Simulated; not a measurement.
# Calculations on C4H8SSi

## 1. Relaxation

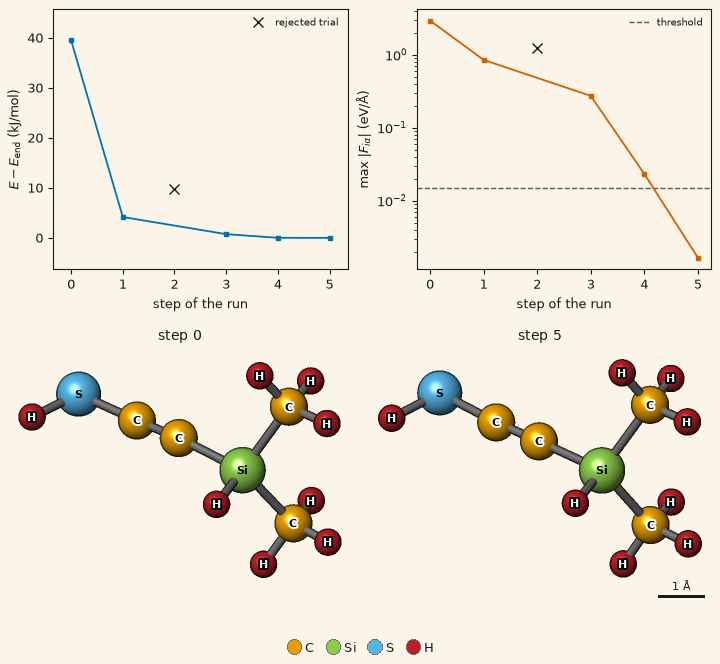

First and last geometry of a relaxation of C4H8SSi, with the history of the run. A ball-and-stick model, seen at a tilt.

The run was meant to prepare an end point of a later path (torsion) calculation, from a guessed geometry; whether the relaxed structure still is that end point isn't judged here.

All numbers below come from an electronic-structure code, RKS BLYP/STO-3G.

The input:
```yaml
crystal:
  periodic: [false, false, false]
  atoms:
    - { symbol: C, position_ang: [-0.7314, -1.2906, 1.4092] }
    - { symbol: Si, position_ang: [0.1961, 0.1306, 0.6227] }
    - { symbol: C, position_ang: [1.9188, -0.4052, 0.2929] }
    - { symbol: C, position_ang: [-0.5401, 0.739, -0.9612] }
    - { symbol: C, position_ang: [-1.1316, 1.0924, -1.9905] }
    - { symbol: S, position_ang: [-1.8646, 1.636, -3.4041] }
    - { symbol: H, position_ang: [-0.2936, -1.5696, 2.3393] }
    - { symbol: H, position_ang: [-0.7961, -2.0942, 0.7235] }
    - { symbol: H, position_ang: [-1.7983, -0.9071, 1.6601] }
    - { symbol: H, position_ang: [0.2373, 1.2676, 1.6066] }
    - { symbol: H, position_ang: [1.9732, -1.2454, -0.3739] }
    - { symbol: H, position_ang: [2.4545, -0.7174, 1.2519] }
    - { symbol: H, position_ang: [2.4941, 0.4372, -0.1328] }
    - { symbol: H, position_ang: [-2.1313, 2.8976, -3.015] }
basis:
  gaussian: { orbitals: STO-3G }
hamiltonian:
  xc: blyp
relax:
  f_tol: 0.015
  max_steps: 40
```

Command:
```bash
dft run input.yaml --threads 1 --pin off --max-ram 2048MiB --backend cpu --events-out ev --progress --plain --runs-dir out
```

Question: What do the curves and the structures tell?

Answer: It converged. The atom that moves furthest after the best rigid fit is H13 (0.098 Å). Largest moves by element: H 0.098 Å, C 0.083 Å, S 0.050 Å, Si 0.043 Å. Some distances before and after: Si2–C3 1.834 → 1.894 Å, C1–H9 1.161 → 1.105 Å, C5–S6 1.683 → 1.738 Å, C1–H8 1.058 → 1.105 Å. Among the angles between lasting bonds that change: H7–C1–H8 113.1° → 107.8°, Si2–C4–C5 174.6° → 179.2°, C1–Si2–C4 114.4° → 110.2°. The energy falls by 39.5 kJ/mol in 4 accepted moves (5 points after the start). Largest force component: 2.9 eV/Å at the start, 0.0017 eV/Å at the end. The line search rejected the trial step at point 2 of the run, counted from 0.

```csv
step,"E − E(0), kJ/mol","largest force component, eV/Å",note
0,0.00,2.9352,
1,-35.32,0.8492,
2,-29.72,1.2390,rejected
3,-38.75,0.2725,
4,-39.48,0.0233,
5,-39.49,0.0017,
```

Limits of the set-up: STO-3G is a minimal basis, so the numbers are rough.

## 2. Relaxation

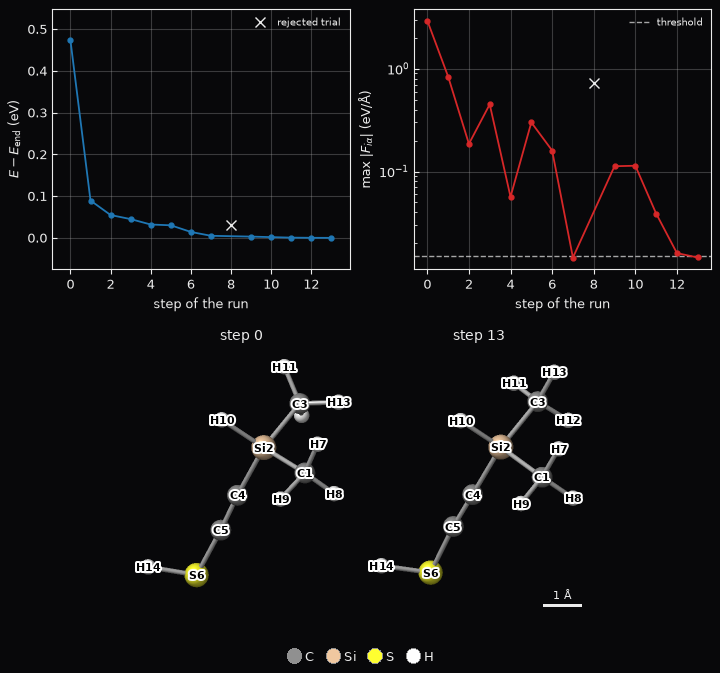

First and last geometry of a relaxation of C₄H₈SSi, with the history of the run. The picture is a ball-and-stick view, seen from a free direction.

The run was meant to prepare an end point of a later path (torsion) calculation, from a guessed geometry; whether the relaxed structure still is that end point isn't judged here.

Level of theory: RKS BLYP/STO-3G.

Input
```yaml
crystal:
  periodic: [false, false, false]
  atoms:
    - { symbol: C, position_ang: [-0.7314, -1.2906, 1.4092] }
    - { symbol: Si, position_ang: [0.1961, 0.1306, 0.6227] }
    - { symbol: C, position_ang: [1.9188, -0.4052, 0.2929] }
    - { symbol: C, position_ang: [-0.5401, 0.739, -0.9612] }
    - { symbol: C, position_ang: [-1.1316, 1.0924, -1.9905] }
    - { symbol: S, position_ang: [-1.8646, 1.636, -3.4041] }
    - { symbol: H, position_ang: [-0.2936, -1.5696, 2.3393] }
    - { symbol: H, position_ang: [-0.7961, -2.0942, 0.7235] }
    - { symbol: H, position_ang: [-1.7983, -0.9071, 1.6601] }
    - { symbol: H, position_ang: [0.2373, 1.2676, 1.6066] }
    - { symbol: H, position_ang: [2.64679, 0.19166, 0.80992] }
    - { symbol: H, position_ang: [2.17578, -0.33954, -0.81785] }
    - { symbol: H, position_ang: [2.04016, -1.46428, 0.58523] }
    - { symbol: H, position_ang: [-2.1313, 2.8976, -3.015] }
basis:
  gaussian: { orbitals: STO-3G }
hamiltonian:
  xc: blyp
relax:
  f_tol: 0.015
  max_steps: 40
output:
  orbitals: {}
```

Launched with:
```bash
dft run input.yaml --threads 1 --pin off --max-ram 2048MiB --backend cpu --events-out ev --progress --plain --runs-dir out
```

Question: What do the curves and the structures tell?

Answer: It converged. After 12 accepted moves (13 points after the start) the energy has fallen by 0.473 eV. The largest force component goes from 2.9 to 0.015 eV/Å. The line search rejected the trial step at point 8 of the run, counted from 0. The forces were under the threshold at step 7 (counted from 0), but the run went on from there. H13 moves most after the best rigid fit: 1.02 Å. Largest moves by element: H 1.02 Å, C 0.16 Å, S 0.11 Å, Si 0.02 Å. Some distances before and after: Si2–C3 1.834 → 1.894 Å, C1–H9 1.161 → 1.105 Å, C5–S6 1.683 → 1.738 Å, C1–H8 1.058 → 1.105 Å. Among the angles between lasting bonds that change: H7–C1–H8 113.1° → 107.8°, Si2–C4–C5 174.6° → 179.5°, C1–Si2–C4 114.4° → 110.2°. Among other motions, groups turn about Si2–C3 by about 60°.

Limits of the set-up: STO-3G is a minimal basis, so the numbers are rough.

## 3. Path

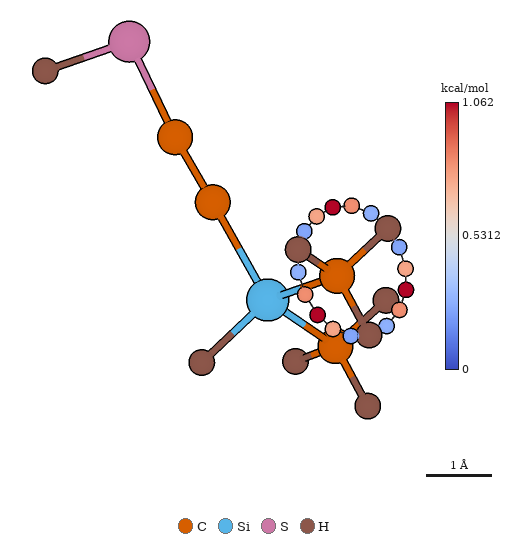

NEB run on C4H8SSi. Images are numbered from 0 (start) to 6 (end). The start is drawn whole; smaller spheres mark the moving atoms (H) in the later images, joined by lines and coloured by the energy of the image relative to the start. The picture is a ball-and-stick view, seen from a free direction.

Method: RKS BLYP/STO-3G. Settings: 5 movable images; climbing image; force threshold 0.05 eV/Å; iteration limit 60; starting path through a guess of the saddle point.

Describe the path and its energy.

Answer. The motion is a rotation about the C–Si bond by about 120°. No bond forms or breaks between the ends. The barrier is about 1.06 kcal/mol in both directions, with image 3 at the top; the ends have the same energy. The band converged in 7 iterations, with a climbing image at the top.

Limits of the set-up: STO-3G is a minimal basis, so the numbers are rough.

The run took roughly 2.1 core-minutes on a shared host.
